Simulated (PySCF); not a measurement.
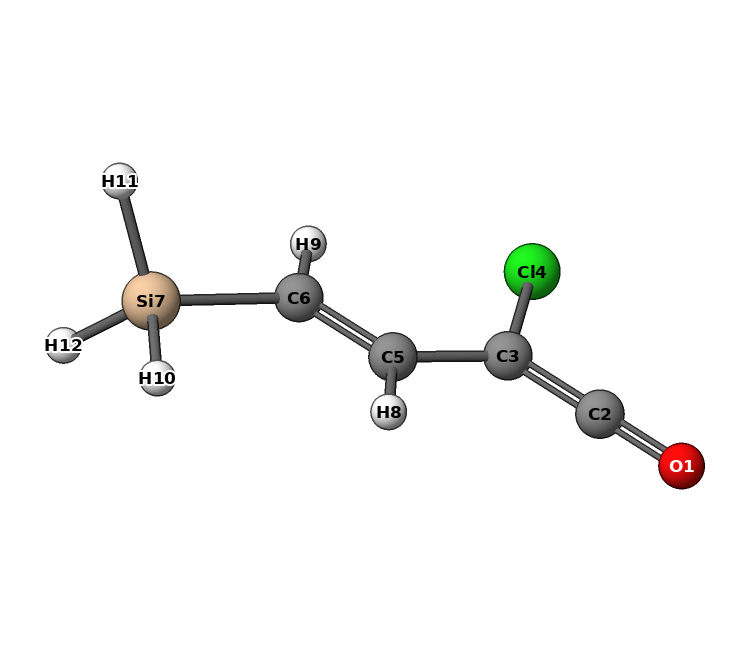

The questions are on isotropic NMR shieldings of the H atoms. The geometry was computed by an optimisation with GFN2-xTB. No frequency run is at hand to confirm it as a minimum. Level of theory: GIAO PBE0/pcSseg-1 NMR shielding, non-relativistic, gas phase (PySCF 2.14.0).

Question: Which H atom is the most shielded (lowest chemical shift)?

Answer: H10 (27.54 ppm).

Question: Which H atom is the least shielded (highest chemical shift)?

Answer: H8 (25.10 ppm).

Question: How wide is the range of H shifts?

Answer: 2.44 ppm.

Give the isotropic NMR shieldings of the H atoms atom by atom.

```csv
atom,σ (ppm)
H8,25.10
H9,25.61
H10,27.54
H11,27.32
H12,27.32
```

The geometry is semi-empirical. Around Si such bond lengths and angles can be off by a tenth of an ångström or more and by several degrees, and values that hang on the shape move with them.

Timing: the PBE0/pcSseg-1 NMR shielding run behind this (12 atoms in its input) took 21 s of wall time on one thread of AMD EPYC 7R43, with a peak memory of 0.76 GiB. The host was shared, so the time is rough.
